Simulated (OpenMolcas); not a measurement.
**A workflow on SiO2 (silicon dioxide molecule)**

Aim: a single-point energy (UHF/STO-3G), then the energy (CASSCF(4,4)/STO-3G), then the energy (CASPT2(4,4)/STO-3G), then the energy (SC-NEVPT2(4,4)/STO-3G), then the energy (MRCI(4,4)/STO-3G) of SiO2 (silicon dioxide molecule). 

The calculation is run with OpenMolcas 26.06.

3 further runs of the same task are left out: 1 for a known fault of the program, 1 that didn't finish, 1 set aside as unsound or not needed.

## 1. Starting point

The species is SiO2 (3 atoms), meant as a singlet with charge 0. SMILES: `O=[Si]=O`. One bond was lengthened or shortened from a relaxed shape.

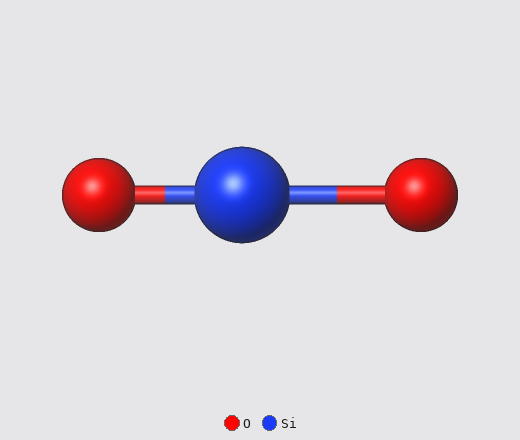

Viewed from a chosen angle; oxygen red, silicon blue.

## 2. The energy at UHF/STO-3G (run 1)

step1.inp

```
&GATEWAY
 BASLIB = $CurrDir
 COORD
 3
 angstrom
 O        0.872146       1.536978       0.648440
 Si       0.174406       0.307378       0.129680
 O       -0.697730      -1.229610      -0.518760
 BASIS = STO-3G
 GROUP = NoSym

&SEWARD

&SCF
 UHF
 SCRAMBLE = 0.25
 PRORBITALS = 1 1
```

The basis set STO-3G is read from a file made from the Basis Set Exchange's data (not shown).

On the command line:

```
export MOLCAS_MEM=1860
pymolcas step1.inp > step1.log
```

Log, cut to the lines that bear on the results:

```text
--- Start Module: gateway ---
[...]
--- Stop Module: gateway /rc=_RC_ALL_IS_WELL_ ---
--- Start Module: seward ---
[...]
      Basis functions           19
--- Stop Module: seward /rc=_RC_ALL_IS_WELL_ ---
--- Start Module: scf ---
[...]
       Convergence after  48 Iterations
[...]
::    Total SCF energy                               -433.1180684100
[...]
      Total spin, S                                     0.4537143669
[...]
      Total electronic charge=   30.000000
      Total            charge=   -0.000000
[...]
      Dipole Moment (debye):
      Origin of the operator (angstrom)=    0.1279    0.2254    0.0951
                   X= -1.8575E-01               Y= -3.2702E-01               Z= -1.3777E-01           Total=  4.0054E-01
      Quadrupole Moment (debye*angstrom):
[...]
--- Stop Module: scf /rc=_RC_ALL_IS_WELL_ ---
[...]
```

Wall time 2.5 s (1 thread of Arm Neoverse V1, shared host); peak memory 0.37 GiB.

## 3. A single-point energy at CASSCF(4,4)/STO-3G (run 2)

step2.inp

```
* O2Si CASSCF

&GATEWAY
 BASLIB=$CurrDir
 COORD
 3
 angstrom
 O        0.872146       1.536978       0.648440
 Si       0.174406       0.307378       0.129680
 O       -0.697730      -1.229610      -0.518760
 BASIS=STO-3G
 GROUP=NoSym

&SEWARD

&RASSCF
 FILEORB=$CurrDir/step1.UnaOrb
 SPIN=1
 NACTEL=4 0 0
 INACTIVE=13
 RAS2=4
 ORBLISTING=Nothing
```

The basis set STO-3G is read from a file made from the Basis Set Exchange's data (not shown).

On the command line:

```
export MOLCAS_MEM=1860
pymolcas step2.inp > step2.log
```

Log, cut to the lines that bear on the results:

```text
--- Start Module: gateway ---
[...]
--- Stop Module: gateway /rc=_RC_ALL_IS_WELL_ ---
--- Start Module: seward ---
[...]
      Basis functions           19
--- Stop Module: seward /rc=_RC_ALL_IS_WELL_ ---
--- Start Module: rasscf ---
[...]
      Number of active orbitals                  4
[...]
      Spin quantum number                      0.0
[...]
      Active orbitals                            4
[...]
      Number of CSFs                            20
[...]
      Number of root(s) required                 1
[...]
      Convergence after 20 iterations
[...]
      printout of CI-coefficients larger than  0.05 for root  1
      energy=    -433.169665
      conf/sym  1111     Coeff  Weight
             1  2200  -0.93905 0.88181
             6  2020   0.08786 0.00772
             8  2002   0.14888 0.02217
            10  udud  -0.19090 0.03644
            12  0220   0.13025 0.01696
            15  uudd   0.14754 0.02177
[...]
      Natural orbitals and occupation numbers for root  1
      sym 1:   1.890338   1.859263   0.123031   0.127368
      ************************************************************************************************************************
      *                                                    Final results                                                     *
[...]
::    RASSCF root number  1 Total energy:   -433.16966472
[...]
      Total electronic charge=   30.000000
      Total            charge=   -0.000000
[...]
      Dipole Moment (debye):
      Origin of the operator (angstrom)=    0.1279    0.2254    0.0951
                   X= -2.3973E-01               Y= -4.2244E-01               Z= -1.7824E-01           Total=  5.1739E-01
      Quadrupole Moment (debye*angstrom):
[...]
--- Stop Module: rasscf /rc=_RC_ALL_IS_WELL_ ---
[...]
```

It took 2 s on 1 thread of Arm Neoverse V1, shared host; peak memory 0.37 GiB.

## 4. A single-point energy at CASPT2(4,4)/STO-3G (run 3)

step3.inp

```
&GATEWAY
 BasLib = $CurrDir
 Coord
 3
 angstrom
 O        0.872146       1.536978       0.648440
 Si       0.174406       0.307378       0.129680
 O       -0.697730      -1.229610      -0.518760
 Basis = STO-3G
 Group = NoSym

&SEWARD

&RASSCF
 FileOrb = $CurrDir/step2.RasOrb
 Spin = 1
 Nactel = 4 0 0
 Inactive = 13
 Ras2 = 4
 OrbListing = Nothing

&CASPT2
 Imaginary = 0.1
 Frozen = 7
```

The basis set STO-3G is read from a file made from the Basis Set Exchange's data (not shown).

On the command line:

```
export MOLCAS_MEM=1860
pymolcas step3.inp > step3.log
```

Log, cut to the lines that bear on the results:

```text
--- Start Module: gateway ---
[...]
--- Stop Module: gateway /rc=_RC_ALL_IS_WELL_ ---
[...]
      Basis functions           19
[...]
--- Start Module: rasscf ---
[...]
      Number of active orbitals                  4
[...]
      Spin quantum number                      0.0
[...]
      Active orbitals                            4
[...]
      Number of CSFs                            20
[...]
      Number of root(s) required                 1
[...]
      Convergence after  4 iterations
[...]
      printout of CI-coefficients larger than  0.05 for root  1
      energy=    -433.169665
      conf/sym  1111     Coeff  Weight
             1  2200  -0.93905 0.88181
             6  2020   0.08786 0.00772
             8  2002   0.14888 0.02217
            10  udud  -0.19090 0.03644
            12  0220   0.13025 0.01696
            15  uudd   0.14753 0.02177
[...]
      Natural orbitals and occupation numbers for root  1
      sym 1:   1.890338   1.859261   0.123031   0.127369
      ************************************************************************************************************************
      *                                                    Final results                                                     *
[...]
::    RASSCF root number  1 Total energy:   -433.16966472
[...]
      Total electronic charge=   30.000000
      Total            charge=   -0.000000
[...]
      Dipole Moment (debye):
      Origin of the operator (angstrom)=    0.1279    0.2254    0.0951
                   X= -2.3974E-01               Y= -4.2245E-01               Z= -1.7824E-01           Total=  5.1740E-01
      Quadrupole Moment (debye*angstrom):
[...]
--- Stop Module: rasscf /rc=_RC_ALL_IS_WELL_ ---
--- Start Module: caspt2 ---
[...]
 ###    WARNING: User changed nr of frozen orbitals.                         ###
 ###############################################################################
[...]
      E2 (Variational):          -0.1303519799
      Total energy:            -433.3000166994
[...]
      Reference weight:           0.91408
[...]
::    CASPT2 Root  1     Total energy:   -433.30001670
[...]
--- Stop Module: caspt2 /rc=_RC_ALL_IS_WELL_ ---
[...]
```

Wall time 1.8 s (1 thread of Arm Neoverse V1, shared host); peak memory 0.37 GiB.

## 5. The energy at SC-NEVPT2(4,4)/STO-3G (run 4)

step4.inp

```
&GATEWAY
 BasLib=$CurrDir
 Coord
 3
 angstrom
 O        0.872146       1.536978       0.648440
 Si       0.174406       0.307378       0.129680
 O       -0.697730      -1.229610      -0.518760
 Basis=STO-3G
 Group=NoSym

&SEWARD

&RASSCF
 FileOrb=$CurrDir/step2.RasOrb
 Spin=1
 Nactel=4 0 0
 Inactive=13
 Ras2=4
 OrbListing=Nothing

&CASPT2
 SC-NEVPT2
 Frozen=7
```

The basis set STO-3G is read from a file made from the Basis Set Exchange's data (not shown).

On the command line:

```
export MOLCAS_MEM=1860
pymolcas step4.inp > step4.log
```

Log, cut to the lines that bear on the results:

```text
--- Start Module: gateway ---
[...]
--- Stop Module: gateway /rc=_RC_ALL_IS_WELL_ ---
[...]
      Basis functions           19
[...]
--- Start Module: rasscf ---
[...]
      Number of active orbitals                  4
[...]
      Spin quantum number                      0.0
[...]
      Active orbitals                            4
[...]
      Number of CSFs                            20
[...]
      Number of root(s) required                 1
[...]
      Convergence after  4 iterations
[...]
      printout of CI-coefficients larger than  0.05 for root  1
      energy=    -433.169665
      conf/sym  1111     Coeff  Weight
             1  2200  -0.93905 0.88181
             6  2020   0.08786 0.00772
             8  2002   0.14888 0.02217
            10  udud  -0.19090 0.03644
            12  0220   0.13025 0.01696
            15  uudd   0.14753 0.02177
[...]
      Natural orbitals and occupation numbers for root  1
      sym 1:   1.890338   1.859261   0.123031   0.127369
      ************************************************************************************************************************
      *                                                    Final results                                                     *
[...]
::    RASSCF root number  1 Total energy:   -433.16966472
[...]
      Total electronic charge=   30.000000
      Total            charge=   -0.000000
[...]
      Dipole Moment (debye):
      Origin of the operator (angstrom)=    0.1279    0.2254    0.0951
                   X= -2.3974E-01               Y= -4.2245E-01               Z= -1.7824E-01           Total=  5.1740E-01
      Quadrupole Moment (debye*angstrom):
[...]
--- Stop Module: rasscf /rc=_RC_ALL_IS_WELL_ ---
--- Start Module: caspt2 ---
[...]
 ###    WARNING: User changed nr of frozen orbitals.                         ###
 ###############################################################################
[...]
      E2 (Variational):          -0.1209459015
[...]
      E2 (Variational):          -0.1203715699
      Total energy:            -433.2900362894
[...]
      Reference weight:           0.92600
[...]
::    SC-NEVPT2 Root  1     Total energy:   -433.29003629
[...]
--- Stop Module: caspt2 /rc=_RC_ALL_IS_WELL_ ---
[...]
```

Run time: 1.8 s. Hardware: 1 thread of Arm Neoverse V1, shared host; peak memory 0.37 GiB.

## 6. A single-point energy at MRCI(4,4)/STO-3G (run 5)

step5.inp

```
&GATEWAY
  BasLib = $CurrDir
  Coord
  3
  angstrom
  O        0.872146       1.536978       0.648440
  Si       0.174406       0.307378       0.129680
  O       -0.697730      -1.229610      -0.518760
  Basis = STO-3G
  Group = NoSym

&SEWARD

&RASSCF
  FileOrb = $CurrDir/step2.RasOrb
  Spin = 1
  Nactel = 4 0 0
  Inactive = 13
  Ras2 = 4
  OrbListing = Nothing

&MOTRA
  LumOrb
  Frozen = 7

&GUGA
  Electrons = 16
  Spin = 1
  Inactive = 6
  Active = 4
  CIAll = 1

&MRCI
  SDCI
```

The basis set STO-3G is read from a file made from the Basis Set Exchange's data (not shown).

On the command line:

```
export MOLCAS_MEM=1860
pymolcas step5.inp > step5.log
```

Log, cut to the lines that bear on the results:

```text
--- Start Module: gateway ---
[...]
--- Stop Module: gateway /rc=_RC_ALL_IS_WELL_ ---
[...]
      Basis functions           19
[...]
      Number of active orbitals                  4
[...]
      Spin quantum number                      0.0
[...]
      Active orbitals                            4
[...]
      Number of CSFs                            20
[...]
      Number of root(s) required                 1
[...]
      Convergence after  4 iterations
[...]
      printout of CI-coefficients larger than  0.05 for root  1
      energy=    -433.169665
      conf/sym  1111     Coeff  Weight
             1  2200  -0.93905 0.88181
             6  2020   0.08786 0.00772
             8  2002   0.14888 0.02217
            10  udud  -0.19090 0.03644
            12  0220   0.13025 0.01696
            15  uudd   0.14753 0.02177
[...]
      Natural orbitals and occupation numbers for root  1
      sym 1:   1.890338   1.859261   0.123031   0.127369
      ************************************************************************************************************************
      *                                                    Final results                                                     *
[...]
::    RASSCF root number  1 Total energy:   -433.16966472
[...]
      Dipole Moment (debye):
      Origin of the operator (angstrom)=    0.1279    0.2254    0.0951
                   X= -2.3974E-01               Y= -4.2245E-01               Z= -1.7824E-01           Total=  5.1740E-01
      Quadrupole Moment (debye*angstrom):
[...]
      *** WARNING: Default frozen orbitals is overwritten by user input.
      *** Default values:   4
[...]
--- Start Module: guga ---
[...]
--- Stop Module: guga /rc=_RC_ALL_IS_WELL_ ---
--- Start Module: mrci ---
[...]
       (But an ACPF correction will be computed)
       USE THE DEFAULT ACPF G-VALUE GFAC=  0.12500000000000000
[...]
                      CI ENERGY:  -433.30534531
[...]
                ACPF CORRECTION:    -0.01816021
[...]
      Total electronic charge=   30.000000
      Total            charge=   -0.000000
[...]
     ACPF CORRECTION:     -0.01816021
[...]
  CI State   1     Total energy:   -433.30534531     QDav:     -0.02115910     QACPF:     -0.01816021
[...]
--- Stop Module: mrci /rc=_RC_ALL_IS_WELL_ ---
[...]
```

Wall time 3.3 s (1 thread of Arm Neoverse V1, shared host); peak memory 0.37 GiB.

## 7. What came out

| quantity | value |
| --- | --- |
| run 1, UHF/STO-3G: total energy | -433.11807 Eh |
| run 1, UHF/STO-3G: dipole moment | 0.40 D |
| run 1, UHF/STO-3G: HOMO energy | -7.22 eV |
| run 1, UHF/STO-3G: LUMO energy | 7.28 eV |
| run 1, UHF/STO-3G: HOMO–LUMO gap | 14.50 eV |
| run 1, UHF/STO-3G: ⟨S²⟩ | 0.660 |
| run 2, CASSCF(4,4)/STO-3G: total energy | -433.16966 Eh |
| run 2, CASSCF(4,4)/STO-3G: dipole moment (CASSCF density) | 0.52 D |
| run 3, CASPT2(4,4)/STO-3G: total energy | -433.30002 Eh |
| run 3, CASPT2(4,4)/STO-3G: dipole moment (CASSCF density) | 0.52 D |
| run 4, SC-NEVPT2(4,4)/STO-3G: total energy | -433.29004 Eh |
| run 4, SC-NEVPT2(4,4)/STO-3G: dipole moment (CASSCF density) | 0.52 D |
| run 5, MRCI(4,4)/STO-3G: total energy | -433.30535 Eh |
| run 5, MRCI(4,4)/STO-3G: dipole moment (CASSCF density) | 0.52 D |

In words: ⟨S²⟩ (run 1, UHF/STO-3G) is 0.66 where a pure singlet has 0.00: the reference is spin-contaminated. Mulliken charges (run 4, SC-NEVPT2(4,4)/STO-3G) of the CASSCF density run from -0.44 on O1 to +0.67 on Si2. Mulliken charges (run 5, MRCI(4,4)/STO-3G) of the CASSCF density run from -0.44 on O1 to +0.67 on Si2; they depend strongly on the basis.
